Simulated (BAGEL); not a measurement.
# A workflow on CH2O2 (formic acid)

Wanted: the energy (HF/def2-SVP), then the energy (NEVPT2(2,2)/def2-SVP), then the energy (CASPT2(2,2)/def2-SVP) of CH2O2 (formic acid). 

The calculation is run with BAGEL 1.2.2.

1 further run of the same task is left out (set aside as unsound or not needed).

### 1 The system as given

CH2O2 has 5 atoms, charge 0, and is taken as a singlet. As SMILES, `O=CO`. One bond was lengthened or shortened from a relaxed shape.

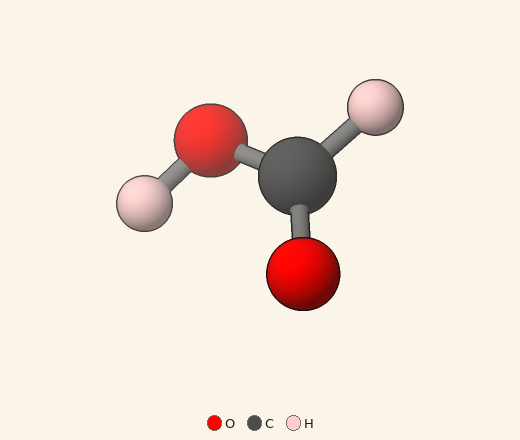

Viewed from a chosen angle; oxygen red, carbon dark grey, hydrogen pink.

### 2 The energy at HF/def2-SVP (density fitting with svp-jkfit) (run 1)

File input.json:

```json
{ "bagel" : [

{
  "title" : "molecule",
  "basis" : "svp",
  "df_basis" : "svp-jkfit",
  "angstrom" : "true",
  "geometry" : [
    { "atom" : "O", "xyz" : [      -0.283947,      -0.281633,       1.112000 ] },
    { "atom" : "C", "xyz" : [      -0.127697,      -0.203143,      -0.069300 ] },
    { "atom" : "O", "xyz" : [       0.456980,       0.613310,      -0.598030 ] },
    { "atom" : "H", "xyz" : [      -0.528587,      -0.910943,      -0.808370 ] },
    { "atom" : "H", "xyz" : [       0.792790,       1.214660,       0.083770 ] }
  ]
},

{ "title" : "hf" },

{ "title" : "print", "file" : "orbitals.molden", "orbitals" : "true" }

]}
```

Started as:

```sh
$ BAGEL_NUM_THREADS=1 BAGEL input.json > input.out
```

Log:

```text
* using 1 threads per process

  ===============================================================
  ===============================================================

  *** Geometry ***

  { "atom" : "O", "xyz" : [     -0.536582,     -0.532209,      2.101375 ] },
  { "atom" : "C", "xyz" : [     -0.241312,     -0.383885,     -0.130958 ] },
  { "atom" : "O", "xyz" : [      0.863567,      1.158988,     -1.130113 ] },
  { "atom" : "H", "xyz" : [     -0.998885,     -1.721433,     -1.527598 ] },
  { "atom" : "H", "xyz" : [      1.498156,      2.295375,      0.158302 ] },

  Number of auxiliary basis functions:      265

  Since a DF basis is specified, we compute 2- and 3-index integrals:
    o Being stored without compression. Storage requirement is 0.006 GB

  Number of basis functions:       52
  Number of electrons      :       24

    * METHOD: MOLECULE                             0.05

  *** RHF ***

  === Nuclear Repulsion ===
    75.7623403217

      * DIIS with orbital gradients will be used.

  === RHF iteration (svp) ===
      0       -188.40148352          0.02701241           0.01
      1       -188.51605767          0.01782710           0.01
      2       -188.57185832          0.00248233           0.01
[... 11 lines of this table left out ...]
     14       -188.57339857          0.00000001           0.01
    * SCF iteration converged.

    * Permanent dipole moment:
           (   -0.418103,    -0.520847,     0.847316) a.u.

    * METHOD: HF                                   0.18

    * METHOD: PRINT                                0.00

  ===============================================================
```

Wall time 0.36 s (1 thread of Arm Neoverse V2, shared host); peak memory 0.084 GiB.

### 3 A single-point energy at NEVPT2(2,2)/def2-SVP (density fitting with svp-jkfit) (run 2)

File input.json:

```json
{ "bagel" : [

{
  "title" : "molecule",
  "basis" : "svp",
  "df_basis" : "svp-jkfit",
  "angstrom" : "true",
  "geometry" : [
    { "atom" : "O", "xyz" : [   -0.283947,   -0.281633,    1.112000 ] },
    { "atom" : "C", "xyz" : [   -0.127697,   -0.203143,   -0.069300 ] },
    { "atom" : "O", "xyz" : [    0.456980,    0.613310,   -0.598030 ] },
    { "atom" : "H", "xyz" : [   -0.528587,   -0.910943,   -0.808370 ] },
    { "atom" : "H", "xyz" : [    0.792790,    1.214660,    0.083770 ] }
  ]
},
{ "title" : "hf" },
{ "title" : "casscf", "nstate" : 1, "nact" : 2, "nclosed" : 11, "nspin" : 0, "active" : [4, 22], "maxiter" : 200, "natocc" : "true" },
{
  "title" : "nevpt2",
  "nstate" : 1,
  "nact" : 2,
  "nclosed" : 11,
  "nspin" : 0,
  "active" : [4, 22],
  "maxiter" : 200,
  "natocc" : "true",
  "ncore" : 3
},
{ "title" : "print", "file" : "orbitals.molden", "orbitals" : "true" }

]}
```

Started as:

```sh
$ BAGEL_NUM_THREADS=1 BAGEL input.json > input.out
```

Log:

```text
* using 1 threads per process

  ===============================================================
  ===============================================================

  *** Geometry ***

[... 29 lines left out ...]
    * SCF iteration converged.
[... 1 line left out ...]
    * Permanent dipole moment:
[... 27 lines left out ...]
    * Second-order optimization converged. *
[... 9 lines left out ...]
     * ci vector, state   0, <S^2> = 0.0000
[... 3 lines left out ...]
    * METHOD: CASSCF                               0.73

    * freezing 3 orbitals

  === DF-NEVPT2 calculation ===

    * 3-index integral transformation done
    * assembly done

      NEVPT2 correlation energy:   -0.4671865694      0.04

          (+0)     -0.3718429377
          (+0)'    -0.0392933807
          (+1)     -0.0095000476
          (+1)'    -0.0000000000
          (+2)     -0.0004224804
          (-1)     -0.0397492779
          (-1)'     0.0000000000
          (-2)     -0.0063784450

      NEVPT2 total energy:       -189.0526848619

    * METHOD: NEVPT2                               0.06

    * METHOD: PRINT                                0.00

  ===============================================================
```

Run time: 1.1 s. Hardware: 1 thread of Arm Neoverse V2, shared host; peak memory 0.14 GiB.

### 4 A single-point energy at CASPT2(2,2)/def2-SVP (density fitting with svp-jkfit) (run 3)

File job.json:

```json
{ "bagel": [

{
  "title": "molecule",
  "basis": "svp",
  "df_basis": "svp-jkfit",
  "angstrom": "true",
  "geometry": [
    { "atom": "O", "xyz": [   -0.283947,   -0.281633,    1.112000 ] },
    { "atom": "C", "xyz": [   -0.127697,   -0.203143,   -0.069300 ] },
    { "atom": "O", "xyz": [    0.456980,    0.613310,   -0.598030 ] },
    { "atom": "H", "xyz": [   -0.528587,   -0.910943,   -0.808370 ] },
    { "atom": "H", "xyz": [    0.792790,    1.214660,    0.083770 ] }
  ]
},
{ "title": "hf" },
{ "title": "casscf", "nstate": 1, "nact": 2, "nclosed": 11, "active": [4, 22], "maxiter": 200, "natocc": "true" },
{ "title": "print", "file": "orbitals.molden", "orbitals": "true" },
{ "title": "smith", "method": "caspt2", "ms": "true", "xms": "true", "sssr": "true", "shift": 0.2, "shift_imag": "true", "ncore": 3 }

]}
```

Started as:

```sh
$ BAGEL_NUM_THREADS=1 BAGEL job.json > job.out
```

Log:

```text
* using 1 threads per process

  ===============================================================
  ===============================================================

  *** Geometry ***

[... 31 lines left out ...]
    * Permanent dipole moment:
[... 37 lines left out ...]
     * ci vector, state   0, <S^2> = 0.0000
[... 21 lines left out ...]
       #      aibj      arbs      arbi      airj      risj      airs      arst      rist         Etot      error   time
[... 10 lines left out ...]
      ------------------------------------------------------------------------------------------------------------------

    * CASPT2 energy : state  0     -189.0594396952
        w/o shift correction       -189.0578802636
        reference weight              0.8883723429

    * METHOD: SMITH                                0.17

  ===============================================================
```

It took 1.2 s on 1 thread of Arm Neoverse V2, shared host; peak memory 0.15 GiB.

### 5 What came out

| quantity | value |
| --- | --- |
| run 1, HF/def2-SVP: total energy | -188.57340 Eh |
| run 1, HF/def2-SVP: dipole moment | 2.74 D |
| run 1, HF/def2-SVP: HOMO energy | -12.31 eV |
| run 1, HF/def2-SVP: LUMO energy | 4.59 eV |
| run 1, HF/def2-SVP: HOMO–LUMO gap | 16.90 eV |
| run 2, NEVPT2(2,2)/def2-SVP: total energy | -189.05268 Eh |
| run 3, CASPT2(2,2)/def2-SVP: total energy | -189.05944 Eh |
